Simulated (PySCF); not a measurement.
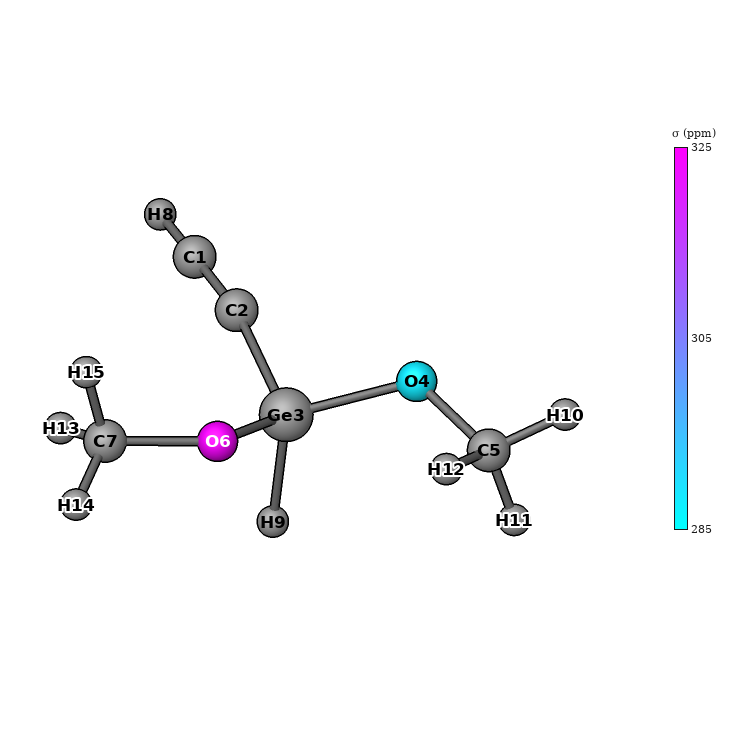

Atoms are coloured by their isotropic NMR shieldings (O only, the others grey). Geometry: a frame of a GFN2-xTB molecular-dynamics simulation, not a minimum. Method: GIAO PBE0/pcSseg-1 NMR shielding, non-relativistic, gas phase (PySCF 2.14.0).

List the isotropic NMR shieldings of the O atoms.

```csv
atom,σ (ppm)
O4,288.4
O6,323.8
```

Run time: the PBE0/pcSseg-1 NMR shielding run behind this (15 atoms in its input) took 67 s on one thread (processor not recorded).
